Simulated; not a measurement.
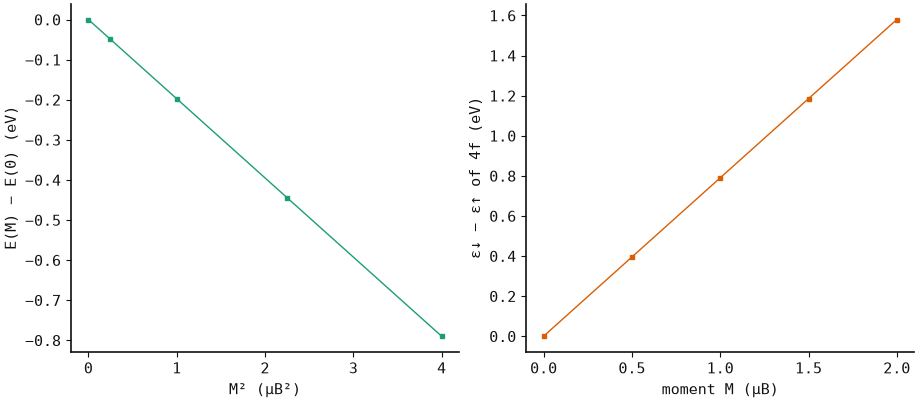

For Er⁺ in [Xe] 4f12 6s1, the spin moment of the 4f shell is fixed at a series of values. Theory: non-relativistic Kohn-Sham, PBE, spin-polarised, spherical densities, point nucleus (computed with the in-house radial solver). The plot shows the energy and the exchange splitting.

Question: Describe both curves.

Answer: The energy falls with the moment, to −0.790 eV at M = 2 μB, the largest moment run, in line with Hund's first rule (at fractional spins the functional's fractional-spin error adds to the fall). A fit E = −I M²/4 gives an exchange integral I of about 0.79 eV, and the exchange splitting grows nearly in proportion to M, to 1.58 eV (0.79 eV per μB).

Time and hardware: 5 timed runs behind this took 0.36 to 0.37 s of wall time each (median 0.36 s), on one thread (processor not recorded).
